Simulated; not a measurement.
# Ba (bcc type): the cost of one run

Computed with an electronic-structure code (DFT PBEsol, with the methods named in each step, unless a step's input says otherwise).

### 1 The structure to begin with

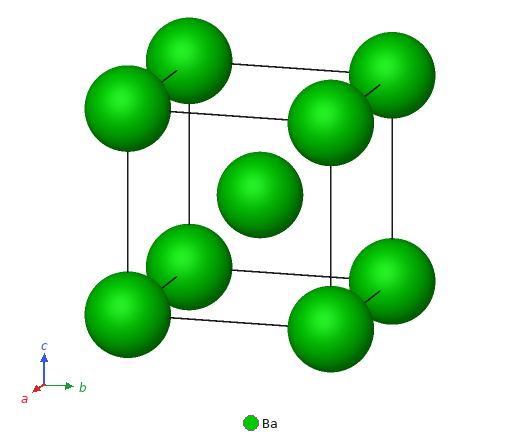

The starting structure, seen slightly off an axis (barium green). Atoms on the faces are drawn again on the opposite ones. The cell drawn here is the conventional one.

Structure file:

```xyz
1
Lattice="-2.4387 2.4387 2.4387 2.4387 -2.4387 2.4387 2.4387 2.4387 -2.4387" Properties=species:S:1:pos:R:3 pbc="T T T"
Ba    0.0000    0.0000    0.0000
```

Whether this phase is the stable one at these pressures isn't tested.

### 2 Cell relaxed at zero pressure, PAW

input.yaml reads:

```yaml
crystal:
  lattice:
    - [-2.4387096779, 2.4387096779, 2.4387096779]
    - [2.4387096779, -2.4387096779, 2.4387096779]
    - [2.4387096779, 2.4387096779, -2.4387096779]
  atoms:
    - { symbol: Ba, position: [0.0, 0.0, 0.0] }
kpoints:
  mp_grid: { grid: [11, 11, 11] }
scf:
  occupations: { method: fermi_dirac, width: 0.08 }
hamiltonian:
  xc: pbesol
  pseudopotentials: { kind: paw }
output:
  forces: true
  stress: true
  write_density: true
  write_potential: true
  elf: true
  volumetric_format: npy
relax:
  f_tol: 0.005
  max_steps: 40
  cell: {}
```

Started as:

```bash
dft run input.yaml --threads 1 --pin off --max-ram 2048MiB --backend cpu --events-out ev --progress --plain --runs-dir out
```

Q: Estimate wall time and peak memory on 1 thread of Arm Neoverse V1, shared host.

About 4.8 s, with a peak of 0.33 GiB.
